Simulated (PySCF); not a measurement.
**BH2O (SMILES [BH]O) at NEVPT2(3,3)/cc-pV(T+d)Z**

What is the vertical ionisation energy of BH2O at NEVPT2(3,3)/cc-pV(T+d)Z? Input form: a Python script.

The calculation is run with PySCF 2.14.0.

8 further runs of the same task are left out: 6 that didn't finish, 2 set aside as unsound or not needed.

## 1. Starting point

The species is BH2O (4 atoms), meant as a doublet with charge 0. SMILES: `[BH]O`. The shape is that of a PBE0-D4/def2-TZVP optimisation.

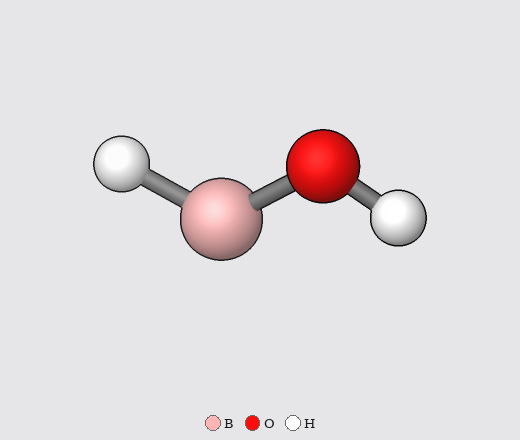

The structure, seen from a chosen angle (boron pink, oxygen red, hydrogen white).

## 2. A single-point energy at NEVPT2(3,3)/cc-pV(T+d)Z

calc.py reads:

```python
# [BH]O
from pyscf import gto, scf, mcscf, mrpt

system = gto.Mole()
system.atom = '''
B     -0.011527    -0.917462     0.733781
O      0.226200     1.028956    -0.847731
H     -2.011047    -1.950953     1.021019
H      1.901253     1.725698    -0.945430
'''
system.spin = 1
system.symmetry = True
system.basis = 'cc-pv(t+d)z'
system.max_memory = 1860
system.verbose = 4
system.unit = 'bohr'
system.build()

mf = scf.ROHF(system)
mf.kernel()
if not mf.converged:
    mf = mf.newton().run(mf.mo_coeff, mf.mo_occ)

cas = mcscf.CASSCF(mf, 3, 3)
cas.fix_spin_(ss=0.75)
cas.natorb = True
cas.kernel()
e_pt2 = mrpt.NEVPT(cas).kernel()
e_tot = cas.e_tot + e_pt2
print('Final energy', e_tot)
dip = mf.dip_moment()
pop, q = mf.mulliken_pop()
```

The run is started by

```console
$ OMP_NUM_THREADS=1 python calc.py
```

The log of the run:

```text
PySCF version 2.14.0

[INPUT] num. atoms = 4
[INPUT] num. electrons = 15
[INPUT] charge = 0
[INPUT] spin (= nelec alpha-beta = 2S) = 1
[INPUT] symmetry True subgroup None
[INPUT] Mole.unit = bohr
[INPUT] Symbol           X                Y                Z      unit          X                Y                Z       unit  Magmom
[INPUT]  1 B     -0.006099825710  -0.485499982285   0.388300183006 AA   -0.011527000000  -0.917462000000   0.733781000000 Bohr   0.0
[INPUT]  2 O      0.119699885110   0.544500066239  -0.448599926190 AA    0.226200000000   1.028956000000  -0.847731000000 Bohr   0.0
[INPUT]  3 H     -1.064200242489  -1.032399867176   0.540299986716 AA   -2.011047000000  -1.950953000000   1.021019000000 Bohr   0.0
[INPUT]  4 H      1.006099759793   0.913200054530  -0.500300010520 AA    1.901253000000   1.725698000000  -0.945430000000 Bohr   0.0

nuclear repulsion = 25.9416955915942
point group symmetry = C1
symmetry origin: [0. 0. 0.]
symmetry axis x: [1. 0. 0.]
symmetry axis y: [0. 1. 0.]
symmetry axis z: [0. 0. 1.]
num. orbitals of irrep A = 88
number of shells = 14
number of NR pGTOs = 116
number of NR cGTOs = 88
basis = cc-pv(t+d)z
ecp = {}

******** <class 'pyscf.scf.rohf.ROHF'> ********
method = ROHF
initial guess = minao
damping factor = 0
level_shift factor = 0
DIIS = <class 'pyscf.scf.diis.CDIIS'>
diis_start_cycle = 1
diis_space = 8
diis_damp = 0
SCF conv_tol = 1e-09
SCF conv_tol_grad = None
SCF max_cycles = 50
direct_scf = True
direct_scf_tol = 1e-13
num. doubly occ = 7  num. singly occ = 1
Set gradient conv threshold to 3.16228e-05
init E= -100.770235614633
  HOMO = -0.0682197937408535  LUMO = 0.0497767572791901  gap/eV = 3.21085
cycle= 1 E= -100.667397172938  delta_E= 0.103  |g|= 0.44  |ddm|= 2.57
  HOMO = -0.126822265036397  LUMO = 0.101963415422244  gap/eV = 6.22558
cycle= 2 E= -100.711466814319  delta_E= -0.0441  |g|= 0.268  |ddm|= 0.81
  HOMO = -0.103610404039166  LUMO = 0.109358575560892  gap/eV = 5.79518
cycle= 3 E= -100.726356233115  delta_E= -0.0149  |g|= 0.0512  |ddm|= 0.247
  HOMO = -0.0960727921972797  LUMO = 0.11603832492513  gap/eV = 5.77184
cycle= 4 E= -100.728003394366  delta_E= -0.00165  |g|= 0.0105  |ddm|= 0.115
  HOMO = -0.0967754449753162  LUMO = 0.116032535896835  gap/eV = 5.79080
cycle= 5 E= -100.728134322815  delta_E= -0.000131  |g|= 0.00275  |ddm|= 0.0425
  HOMO = -0.0959637135725337  LUMO = 0.116345863362419  gap/eV = 5.77724
cycle= 6 E= -100.728140990547  delta_E= -6.67e-06  |g|= 0.000656  |ddm|= 0.0103
  HOMO = -0.096126202205264  LUMO = 0.116317713114702  gap/eV = 5.78089
cycle= 7 E= -100.728141371798  delta_E= -3.81e-07  |g|= 0.000183  |ddm|= 0.00297
  HOMO = -0.0960812376373124  LUMO = 0.116341125664974  gap/eV = 5.78031
cycle= 8 E= -100.728141392961  delta_E= -2.12e-08  |g|= 4.63e-05  |ddm|= 0.000557
  HOMO = -0.0960918783645166  LUMO = 0.116334617434463  gap/eV = 5.78042
cycle= 9 E= -100.728141394559  delta_E= -1.6e-09  |g|= 1.23e-05  |ddm|= 0.000119
  HOMO = -0.0960904223132832  LUMO = 0.116335957399285  gap/eV = 5.78042
cycle= 10 E= -100.728141394677  delta_E= -1.18e-10  |g|= 2.93e-06  |ddm|= 3.74e-05
  HOMO = -0.0960904323159539  LUMO = 0.116336004975658  gap/eV = 5.78042
Extra cycle  E= -100.728141394683  delta_E= -6.05e-12  |g|= 1.34e-06  |ddm|= 8.14e-06
converged SCF energy = -100.728141394683

******** <class 'pyscf.mcscf.mc1step.CASSCF'> ********
CAS (2e+1e, 3o), ncore = 6, nvir = 79
max_cycle_macro = 50
max_cycle_micro = 4
conv_tol = 1e-07
conv_tol_grad = None
orbital rotation max_stepsize = 0.02
orbital rotation threshold for CI restart = 0.01
augmented hessian ah_max_cycle = 30
augmented hessian ah_conv_tol = 1e-12
augmented hessian ah_linear dependence = 1e-14
augmented hessian ah_level shift = 1e-08
augmented hessian ah_start_tol = 2.5
augmented hessian ah_start_cycle = 3
augmented hessian ah_grad_trust_region = 3
kf_trust_region = 3
kf_interval = 4
ci_response_space = 4
ci_grad_trust_region = 3
with_dep4 0
natorb = True
canonicalization = True
sorting_mo_energy = False
ao2mo_level = 2
internal_rotation = False
******** <class 'pyscf.fci.addons.SpinPenaltyFCISolver'> ********
max. cycles = 50
conv_tol = 1e-08
davidson only = True
linear dependence = 1e-12
level shift = 0.001
max iter space = 12
nroots = 1
pspace_size = 400
spin = None
CASCI E = -100.729791034228  S^2 = 0.7500000
Set conv_tol_grad to 0.000316228
macro iter   1 ( 21 JK    4 micro), CASSCF E = -100.738335635403  dE = -8.54460118e-03  S^2 = 0.7500000
               |grad[o]|=0.0104  |grad[c]|=0.0179  |ddm|=0.0318  |maxRot[o]|=0.309
macro iter   2 ( 21 JK    4 micro), CASSCF E = -100.743610010677  dE = -5.27437527e-03  S^2 = 0.7500000
               |grad[o]|=0.0333  |grad[c]|=0.00545  |ddm|=0.00586  |maxRot[o]|= 0.31
macro iter   3 ( 10 JK    4 micro), CASSCF E = -100.743620532869  dE = -1.05221913e-05  S^2 = 0.7500000
               |grad[o]|=0.00402  |grad[c]|=0.000399  |ddm|=0.00433  |maxRot[o]|=0.0132
macro iter   4 (  6 JK    2 micro), CASSCF E = -100.743620566618  dE = -3.37496999e-08  S^2 = 0.7500000
               |grad[o]|=0.000306  |grad[c]|=5.56e-05  |ddm|=0.000257  |maxRot[o]|=0.000596
1-step CASSCF converged in   4 macro ( 58 JK  14 micro) steps
CASSCF canonicalization
Natural occ [1.98028263 1.         0.01971737]
Natural orbital (expansion on meta-Lowdin AOs) in CAS space
               #1        #2        #3
0 B 1s           0.00000  -0.00594   0.00000
0 B 2s          -0.00004   0.53644  -0.00005
0 B 3s          -0.00001  -0.09949  -0.00002
0 B 4s          -0.00000   0.00808   0.00001
0 B 2px         -0.07732   0.67335  -0.15747
0 B 2py          0.22243  -0.20251   0.45311
0 B 2pz          0.26223   0.37038   0.53410
0 B 3px         -0.00309  -0.03447   0.01603
0 B 3py          0.00888  -0.00996  -0.04618
0 B 3pz          0.01049  -0.00171  -0.05437
0 B 4px         -0.00161  -0.00091   0.00323
0 B 4py         -0.00461  -0.00085   0.00930
0 B 4pz         -0.00545   0.00099   0.01098
0 B 3dxy        -0.00233  -0.04086  -0.02249
0 B 3dyz         0.00937   0.00120   0.04753
0 B 3dz^2       -0.03681   0.00633  -0.20431
0 B 3dxz         0.01305   0.03898   0.05958
0 B 3dx2-y2     -0.02525   0.01512  -0.13257
0 B 4dxy         0.00321  -0.01361  -0.00771
0 B 4dyz        -0.00051   0.00419   0.01733
0 B 4dz^2        0.00707   0.00415  -0.07368
0 B 4dxz         0.00120   0.00976   0.02202
0 B 4dx2-y2      0.00267   0.00179  -0.04813
0 B 4f-3        -0.00422  -0.00553  -0.02003
0 B 4f-2         0.00357  -0.00431   0.00955
0 B 4f-1        -0.00774  -0.00061  -0.03147
0 B 4f+0         0.00124  -0.00403   0.01461
0 B 4f+1        -0.00514   0.00316  -0.01586
0 B 4f+2         0.00289   0.00327   0.00654
0 B 4f+3        -0.00403   0.00022  -0.00504
1 O 1s           0.00000   0.00030  -0.00000
1 O 2s           0.00002   0.01029   0.00002
1 O 3s          -0.00001  -0.01472  -0.00005
1 O 4s           0.00000   0.00996   0.00000
1 O 2px          0.20454   0.14045  -0.06610
1 O 2py         -0.58895  -0.07653   0.19039
1 O 2pz         -0.69379   0.10637   0.22429
1 O 3px          0.00354   0.03932   0.10763
1 O 3py         -0.01018  -0.01453  -0.30985
1 O 3pz         -0.01200   0.02393  -0.36503
1 O 4px         -0.00386  -0.01243  -0.04609
1 O 4py          0.01112   0.01020   0.13268
1 O 4pz          0.01310  -0.01232   0.15631
1 O 3dxy         0.01656  -0.00339   0.00495
1 O 3dyz        -0.00039   0.01649  -0.00773
1 O 3dz^2        0.02855   0.00160   0.03527
1 O 3dxz         0.00965  -0.00113  -0.00885
1 O 3dx2-y2      0.00793   0.00352   0.02206
1 O 4dxy         0.00420   0.00448   0.00274
1 O 4dyz        -0.00002   0.00869   0.00202
1 O 4dz^2        0.00698  -0.00276  -0.00262
1 O 4dxz         0.00256  -0.00335   0.00482
1 O 4dx2-y2      0.00182   0.00511  -0.00410
1 O 4f-3        -0.00164  -0.00364   0.00381
1 O 4f-2         0.00391   0.00061   0.01053
1 O 4f-1        -0.00726   0.00366  -0.01898
1 O 4f+0         0.00068   0.00138   0.00367
1 O 4f+1        -0.00197   0.00093   0.00819
1 O 4f+2         0.00403   0.00469   0.01366
1 O 4f+3        -0.00354  -0.00007  -0.00379
2 H 1s          -0.00001   0.15219  -0.00001
2 H 2s           0.00000   0.01036   0.00000
2 H 3s           0.00000  -0.01199   0.00001
2 H 2px          0.00143  -0.00805   0.00819
2 H 2py         -0.00412   0.00160  -0.02356
2 H 2pz         -0.00486  -0.00373  -0.02777
2 H 3px          0.00079   0.00138   0.00339
2 H 3py         -0.00226   0.00697  -0.00977
2 H 3pz         -0.00267  -0.00551  -0.01151
2 H 3dxy        -0.00234  -0.00331  -0.01231
2 H 3dyz        -0.00074  -0.00402  -0.00504
2 H 3dz^2       -0.00122   0.00442  -0.00247
2 H 3dxz        -0.00260  -0.00090  -0.01542
2 H 3dx2-y2      0.00095  -0.00809   0.00792
3 H 1s          -0.00000   0.02730  -0.00004
3 H 2s          -0.00001  -0.02170  -0.00002
3 H 3s           0.00000  -0.00113  -0.00000
3 H 2px         -0.00661  -0.00369  -0.03065
3 H 2py          0.01902  -0.00123   0.08823
3 H 2pz          0.02241  -0.00005   0.10395
3 H 3px          0.00106  -0.00252  -0.01058
3 H 3py         -0.00305  -0.00085   0.03048
3 H 3pz         -0.00360  -0.00002   0.03591
3 H 3dxy         0.00043   0.00139   0.00885
3 H 3dyz        -0.00070  -0.00078   0.00254
3 H 3dz^2        0.00319  -0.00036   0.00554
3 H 3dxz        -0.00082  -0.00102   0.00943
3 H 3dx2-y2      0.00200  -0.00042  -0.00291
<CAS-nat-orb|mo-hf>  7      7        0.99974292
<CAS-nat-orb|mo-hf>  8      8        0.99997996
<CAS-nat-orb|mo-hf>  9      9        0.64780332
<CAS-nat-orb|mo-hf>  9      24       0.55135759
CASSCF energy = -100.743620566618
CASCI E = -100.743620566618  E(CI) = -2.76653151368096  S^2 = 0.7500000

******** <class 'pyscf.mrpt.nevpt2.NEVPT'> ********
NEVPT2 (2e+1e, 3o), ncore = 6, nvir = 79
root = 0
Natural occ [1.98028263 1.         0.01971737]
Natural orbital (expansion on meta-Lowdin AOs) in CAS space
               #1        #2        #3
0 B 1s           0.00000  -0.00594   0.00000
0 B 2s          -0.00004   0.53644  -0.00005
0 B 3s          -0.00001  -0.09949  -0.00002
0 B 4s          -0.00000   0.00808   0.00001
0 B 2px         -0.07732   0.67335  -0.15747
0 B 2py          0.22243  -0.20251   0.45311
0 B 2pz          0.26223   0.37038   0.53410
0 B 3px         -0.00309  -0.03447   0.01603
0 B 3py          0.00888  -0.00996  -0.04618
0 B 3pz          0.01049  -0.00171  -0.05437
0 B 4px         -0.00161  -0.00091   0.00323
0 B 4py         -0.00461  -0.00085   0.00930
0 B 4pz         -0.00545   0.00099   0.01098
0 B 3dxy        -0.00233  -0.04086  -0.02249
0 B 3dyz         0.00937   0.00120   0.04753
0 B 3dz^2       -0.03681   0.00633  -0.20431
0 B 3dxz         0.01305   0.03898   0.05958
0 B 3dx2-y2     -0.02525   0.01512  -0.13257
0 B 4dxy         0.00321  -0.01361  -0.00771
0 B 4dyz        -0.00051   0.00419   0.01733
0 B 4dz^2        0.00707   0.00415  -0.07368
0 B 4dxz         0.00120   0.00976   0.02202
0 B 4dx2-y2      0.00267   0.00179  -0.04813
0 B 4f-3        -0.00422  -0.00553  -0.02003
0 B 4f-2         0.00357  -0.00431   0.00955
0 B 4f-1        -0.00774  -0.00061  -0.03147
0 B 4f+0         0.00124  -0.00403   0.01461
0 B 4f+1        -0.00514   0.00316  -0.01586
0 B 4f+2         0.00289   0.00327   0.00654
0 B 4f+3        -0.00403   0.00022  -0.00504
1 O 1s           0.00000   0.00030  -0.00000
1 O 2s           0.00002   0.01029   0.00002
1 O 3s          -0.00001  -0.01472  -0.00005
1 O 4s           0.00000   0.00996   0.00000
1 O 2px          0.20454   0.14045  -0.06610
1 O 2py         -0.58895  -0.07653   0.19039
1 O 2pz         -0.69379   0.10637   0.22429
1 O 3px          0.00354   0.03932   0.10763
1 O 3py         -0.01018  -0.01453  -0.30985
1 O 3pz         -0.01200   0.02393  -0.36503
1 O 4px         -0.00386  -0.01243  -0.04609
1 O 4py          0.01112   0.01020   0.13268
1 O 4pz          0.01310  -0.01232   0.15631
1 O 3dxy         0.01656  -0.00339   0.00495
1 O 3dyz        -0.00039   0.01649  -0.00773
1 O 3dz^2        0.02855   0.00160   0.03527
1 O 3dxz         0.00965  -0.00113  -0.00885
1 O 3dx2-y2      0.00793   0.00352   0.02206
1 O 4dxy         0.00420   0.00448   0.00274
1 O 4dyz        -0.00002   0.00869   0.00202
1 O 4dz^2        0.00698  -0.00276  -0.00262
1 O 4dxz         0.00256  -0.00335   0.00482
1 O 4dx2-y2      0.00182   0.00511  -0.00410
1 O 4f-3        -0.00164  -0.00364   0.00381
1 O 4f-2         0.00391   0.00061   0.01053
1 O 4f-1        -0.00726   0.00366  -0.01898
1 O 4f+0         0.00068   0.00138   0.00367
1 O 4f+1        -0.00197   0.00093   0.00819
1 O 4f+2         0.00403   0.00469   0.01366
1 O 4f+3        -0.00354  -0.00007  -0.00379
2 H 1s          -0.00001   0.15219  -0.00001
2 H 2s           0.00000   0.01036   0.00000
2 H 3s           0.00000  -0.01199   0.00001
2 H 2px          0.00143  -0.00805   0.00819
2 H 2py         -0.00412   0.00160  -0.02356
2 H 2pz         -0.00486  -0.00373  -0.02777
2 H 3px          0.00079   0.00138   0.00339
2 H 3py         -0.00226   0.00697  -0.00977
2 H 3pz         -0.00267  -0.00551  -0.01151
2 H 3dxy        -0.00234  -0.00331  -0.01231
2 H 3dyz        -0.00074  -0.00402  -0.00504
2 H 3dz^2       -0.00122   0.00442  -0.00247
2 H 3dxz        -0.00260  -0.00090  -0.01542
2 H 3dx2-y2      0.00095  -0.00809   0.00792
3 H 1s          -0.00000   0.02730  -0.00004
3 H 2s          -0.00001  -0.02170  -0.00002
3 H 3s           0.00000  -0.00113  -0.00000
3 H 2px         -0.00661  -0.00369  -0.03065
3 H 2py          0.01902  -0.00123   0.08823
3 H 2pz          0.02241  -0.00005   0.10395
3 H 3px          0.00106  -0.00252  -0.01058
3 H 3py         -0.00305  -0.00085   0.03048
3 H 3pz         -0.00360  -0.00002   0.03591
3 H 3dxy         0.00043   0.00139   0.00885
3 H 3dyz        -0.00070  -0.00078   0.00254
3 H 3dz^2        0.00319  -0.00036   0.00554
3 H 3dxz        -0.00082  -0.00102   0.00943
3 H 3dx2-y2      0.00200  -0.00042  -0.00291
<CAS-nat-orb|mo-hf>  7      7        0.99974292
<CAS-nat-orb|mo-hf>  8      8        0.99997996
<CAS-nat-orb|mo-hf>  9      9        0.64780332
<CAS-nat-orb|mo-hf>  9      24       0.55135759
Sr    (-1)',   E = -0.00167909884814
Si    (+1)',   E = -0.00179126155934
Sijrs (0)  ,   E = -0.17874353458412
Sijr  (+1) ,   E = -0.01089194760287
Srsi  (-1) ,   E = -0.07510196045888
Srs   (-2) ,   E = -0.01221033357987
Sij   (+2) ,   E = -0.00053771747297
Sir   (0)' ,   E = -0.05292000290906
Nevpt2 Energy = -0.333875857015245
Final energy -101.07749642363348
Dipole moment(X, Y, Z, Debye):  1.21580,  0.60686, -0.15676
 ** Mulliken pop  **
pop of  0 B 1s            1.99713
pop of  0 B 2s           -0.01107
pop of  0 B 3s            1.31874
pop of  0 B 4s           -0.14797
pop of  0 B 2px          -0.02423
pop of  0 B 2py          -0.09768
pop of  0 B 2pz          -0.06495
pop of  0 B 3px           0.97357
pop of  0 B 3py           0.63335
pop of  0 B 3pz           0.49977
pop of  0 B 4px          -0.12612
pop of  0 B 4py          -0.08670
pop of  0 B 4pz          -0.05705
pop of  0 B 3dxy          0.01387
pop of  0 B 3dyz          0.01703
pop of  0 B 3dz^2         0.01326
pop of  0 B 3dxz          0.00576
pop of  0 B 3dx2-y2       0.01359
pop of  0 B 4dxy          0.02840
pop of  0 B 4dyz          0.01018
pop of  0 B 4dz^2         0.02475
pop of  0 B 4dxz          0.01394
pop of  0 B 4dx2-y2       0.01919
pop of  0 B 4f-3          0.00380
pop of  0 B 4f-2          0.00288
pop of  0 B 4f-1          0.00638
pop of  0 B 4f+0          0.00201
pop of  0 B 4f+1          0.00130
pop of  0 B 4f+2          0.00325
pop of  0 B 4f+3          0.00208
pop of  1 O 1s            1.99811
pop of  1 O 2s           -0.00846
pop of  1 O 3s            1.81199
pop of  1 O 4s           -0.14037
pop of  1 O 2px          -0.01487
pop of  1 O 2py          -0.00124
pop of  1 O 2pz           0.00426
pop of  1 O 3px           1.52711
pop of  1 O 3py           1.59016
pop of  1 O 3pz           1.65369
pop of  1 O 4px          -0.11035
pop of  1 O 4py          -0.05179
pop of  1 O 4pz          -0.00207
pop of  1 O 3dxy          0.00049
pop of  1 O 3dyz          0.00055
pop of  1 O 3dz^2         0.00056
pop of  1 O 3dxz          0.00016
pop of  1 O 3dx2-y2       0.00092
pop of  1 O 4dxy          0.00412
pop of  1 O 4dyz          0.00315
pop of  1 O 4dz^2         0.00467
pop of  1 O 4dxz          0.00170
pop of  1 O 4dx2-y2       0.00532
pop of  1 O 4f-3          0.00024
pop of  1 O 4f-2          0.00017
pop of  1 O 4f-1          0.00024
pop of  1 O 4f+0          0.00009
pop of  1 O 4f+1          0.00012
pop of  1 O 4f+2          0.00017
pop of  1 O 4f+3          0.00009
pop of  2 H 1s           -0.24475
pop of  2 H 2s            1.45388
pop of  2 H 3s           -0.23644
pop of  2 H 2px           0.00294
pop of  2 H 2py           0.00086
pop of  2 H 2pz           0.00022
pop of  2 H 3px           0.00719
pop of  2 H 3py           0.00037
pop of  2 H 3pz           0.00161
pop of  2 H 3dxy          0.00013
pop of  2 H 3dyz          0.00007
pop of  2 H 3dz^2         0.00009
pop of  2 H 3dxz          0.00013
pop of  2 H 3dx2-y2       0.00032
pop of  3 H 1s           -0.21815
pop of  3 H 2s            1.14008
pop of  3 H 3s           -0.26489
pop of  3 H 2px           0.01185
pop of  3 H 2py           0.00507
pop of  3 H 2pz           0.00365
pop of  3 H 3px           0.01508
pop of  3 H 3py           0.02236
pop of  3 H 3pz           0.02326
pop of  3 H 3dxy          0.00215
pop of  3 H 3dyz          0.00040
pop of  3 H 3dz^2         0.00061
pop of  3 H 3dxz          0.00227
pop of  3 H 3dx2-y2       0.00225
 ** Mulliken atomic charges  **
charge of    0B =      0.01154
charge of    1O =     -0.27894
charge of    2H =      0.01337
charge of    3H =      0.25402
```

It took 7.2 s on 1 thread of Intel Xeon Platinum 8375C at 2.90GHz (Ice Lake), shared host; peak memory 0.21 GiB.

(Part 1 of 2 ends here.)
